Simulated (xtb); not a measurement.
# C2H6AlNO (SMILES N[CH]([AlH2])C=O): GFN1-xTB

What is the energy change on altering one bond length of C2H6AlNO at GFN1-xTB? 

Program for the calculation: xtb 6.7.1.

2 further runs of the same task are left out: 2 set aside as unsound or not needed.

## (1) Starting point

The species is C2H6AlNO (11 atoms), meant as a singlet with charge 0. SMILES: `N[CH]([AlH2])C=O`. The shape was relaxed beforehand at GFN2-xTB. This is one conformer, not always the lowest.

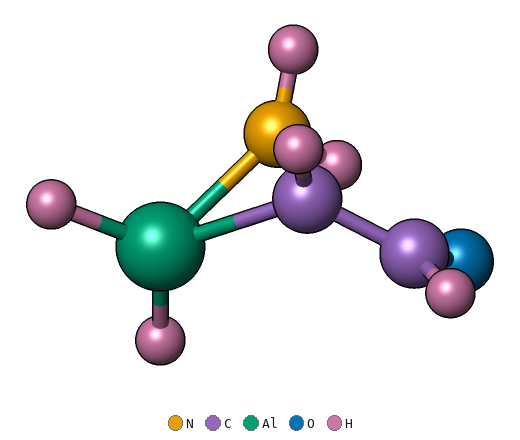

The structure, seen from a chosen angle (nitrogen amber, carbon purple, aluminium teal, oxygen blue, hydrogen pink).

## (2) Energy and forces at GFN1-xTB

Input file input.xyz:

```xyz
11

N      0.008031     0.808341     0.715381
C      0.168181     0.177394    -0.655813
Al     1.192936    -0.740395     0.873119
C     -1.115706    -0.242599    -1.152090
O     -2.111411    -0.286829    -0.446551
H     -0.967710     0.538680     0.944720
H      0.020390     1.827670     0.682407
H      0.759149     0.778865    -1.343493
H      0.554651    -1.884907     1.672988
H      2.698126    -0.450121     0.931404
H     -1.141338    -0.583299    -2.201473
```

Started as:

```
$ xtb input.xyz --json --grad --chrg 0 --gfn 1 | tee run.log
```

The program printed:

```text
* xtb version 6.7.1
[...]
          :  # basis functions                  38          :
[...]
          :  # electrons                        28          :
[...]
          :  Hamiltonian                  GFN1-xTB          :
[...]
          :  net charge                          0          :
          :  unpaired electrons                  0          :
[...]
   *** convergence criteria satisfied after 9 iterations ***
[...]
         ::                     SUMMARY                     ::
         :::::::::::::::::::::::::::::::::::::::::::::::::::::
         :: total energy             -16.627481643843 Eh    ::
         :: gradient norm              0.027542483887 Eh/a0 ::
         :: HOMO-LUMO gap              4.085612119259 eV    ::
         ::.................................................::
         :: SCC energy               -16.770373723921 Eh    ::
         :: -> electrostatic           0.068628205629 Eh    ::
         :: repulsion energy           0.146444614327 Eh    ::
         :: dispersion energy         -0.003552534249 Eh    ::
         :: halogen bond corr.         0.000000000000 Eh    ::
         :: add. restraining           0.000000000000 Eh    ::
         :: total charge               0.000000000000 e     ::
         :::::::::::::::::::::::::::::::::::::::::::::::::::::
[...]
        14        2.0000           -0.4001552             -10.8888 (HOMO)
        15                         -0.2500117              -6.8032 (LUMO)
[...]
     #   Z sym  total        # sym  WBO       # sym  WBO       # sym  WBO
 ---------------------------------------------------------------------------
     1   7 N    3.320 --     7 H    0.930     2 C    0.907     6 H    0.890
                             3 Al   0.527
     2   6 C    3.810 --     4 C    1.225     8 H    0.936     1 N    0.907
                             3 Al   0.557     5 O    0.122
     3  13 Al   3.053 --     9 H    0.877    10 H    0.873     2 C    0.557
                             1 N    0.527
     4   6 C    3.900 --     5 O    1.636     2 C    1.225    11 H    0.936
     5   8 O    1.981 --     4 C    1.636     2 C    0.122
     6   1 H    0.957 --     1 N    0.890
     7   1 H    0.958 --     1 N    0.930
     8   1 H    1.000 --     2 C    0.936
     9   1 H    0.988 --     3 Al   0.877
    10   1 H    0.987 --     3 Al   0.873
[...]
          | TOTAL ENERGY              -16.627481643843 Eh   |
          | GRADIENT NORM               0.027542483887 Eh/α |
          | HOMO-LUMO GAP               4.085612119259 eV   |
           -------------------------------------------------
[...]
```

Standard error:

```text
normal termination of xtb
```

Wall time 0.073 s (1 thread of Intel Xeon Platinum 8175M at 2.50GHz (Skylake/Cascade Lake), shared host).

## (3) The distorted shape, same level

Input file coord:

```
$coord
      0.316716208761      2.068235323536      0.973998859702  n
      0.619355847620      0.875918294382     -1.617182264028  c
      2.555862142461     -0.858451555812      1.272080479149  al
     -1.806838957347      0.082246550122     -2.555009875979  c
     -3.688448708268     -0.001336036370     -1.221734395736  o
     -1.527167049807      1.558649887044      1.407386759398  h
      0.340071333935      3.994487964425      0.911687030469  h
      1.736123516038      2.012533756287     -2.916709125410  h
      1.048138484750     -3.561958000390      3.161489129785  h
      5.400259007986     -0.309913194713      1.382223166322  h
     -1.855276417374     -0.561583140538     -4.538056345817  h
$end
```

Started as:

```
$ xtb --gfn 1 --grad --pop -P 1 -- coord > coord.out 2> xtb.err
```

The program printed:

```text
* xtb version 6.7.1
[...]
          :  # basis functions                  38          :
[...]
          :  # electrons                        28          :
[...]
          :  Hamiltonian                  GFN1-xTB          :
[...]
          :  net charge                          0          :
          :  unpaired electrons                  0          :
[...]
   *** convergence criteria satisfied after 9 iterations ***
[...]
         ::                     SUMMARY                     ::
         :::::::::::::::::::::::::::::::::::::::::::::::::::::
         :: total energy             -16.607587356600 Eh    ::
         :: gradient norm              0.060719612265 Eh/a0 ::
         :: HOMO-LUMO gap              3.731024800427 eV    ::
         ::.................................................::
         :: SCC energy               -16.745432404233 Eh    ::
         :: -> electrostatic           0.068332656384 Eh    ::
         :: repulsion energy           0.141429777566 Eh    ::
         :: dispersion energy         -0.003584729933 Eh    ::
         :: halogen bond corr.         0.000000000000 Eh    ::
         :: add. restraining           0.000000000000 Eh    ::
         :: total charge              -0.000000000000 e     ::
         :::::::::::::::::::::::::::::::::::::::::::::::::::::
[...]
        14        2.0000           -0.4039870             -10.9930 (HOMO)
        15                         -0.2668743              -7.2620 (LUMO)
[...]
     #   Z sym  total        # sym  WBO       # sym  WBO       # sym  WBO
 ---------------------------------------------------------------------------
     1   7 n    3.319 --     7 h    0.929     2 c    0.908     6 h    0.889
                             3 al   0.521
     2   6 c    3.823 --     4 c    1.217     8 h    0.935     1 n    0.908
                             3 al   0.562     5 o    0.116
     3  13 al   2.987 --    10 h    0.850     9 h    0.838     2 c    0.562
                             1 n    0.521
     4   6 c    3.899 --     5 o    1.642     2 c    1.217    11 h    0.936
     5   8 o    1.985 --     4 c    1.642     2 c    0.116
     6   1 h    0.957 --     1 n    0.889
     7   1 h    0.958 --     1 n    0.929
     8   1 h    0.999 --     2 c    0.935
     9   1 h    0.981 --     3 al   0.838
    10   1 h    0.995 --     3 al   0.850
[...]
          | TOTAL ENERGY              -16.607587356600 Eh   |
          | GRADIENT NORM               0.060719612265 Eh/α |
          | HOMO-LUMO GAP               3.731024800427 eV   |
           -------------------------------------------------
[...]
```

Standard error:

```text
normal termination of xtb
```

Run time: 0.077 s. Hardware: 1 thread of Intel Xeon Platinum 8175M at 2.50GHz (Skylake/Cascade Lake), shared host.

## (4) Summary of results

At GFN1-xTB:

| quantity | value |
| --- | --- |
| first shape: total energy | -16.62748 Eh |
| first shape: dipole moment | 3.82 D |
| first shape: HOMO energy | -10.89 eV |
| first shape: LUMO energy | -6.80 eV |
| first shape: HOMO–LUMO gap | 4.09 eV |
| first shape: dispersion energy | -9.33 kJ/mol |
| first shape: largest force on an atom | 0.683 eV/Å |
| distorted shape: total energy | -16.60759 Eh |
| distorted shape: dipole moment | 4.83 D |
| distorted shape: HOMO energy | -10.99 eV |
| distorted shape: LUMO energy | -7.26 eV |
| distorted shape: HOMO–LUMO gap | 3.73 eV |
| distorted shape: dispersion energy | -9.41 kJ/mol |
| distorted shape: largest force on an atom | 2.125 eV/Å |
| energy change with the Al3–H9 bond stretched from 1.535 to 1.919 Å | 0.541 eV |

What this shows: With the Al3–H9 bond stretched from 1.535 to 1.919 Å the energy rises by 0.54 eV (52.2 kJ/mol). The first shape isn't relaxed at this level, so the change isn't measured from a minimum. The largest force (first shape) is 0.68 eV/Å: the shape isn't a stationary point for this species at this level. Mulliken charges (first shape) run from -0.54 on O5 to +0.40 on Al3.
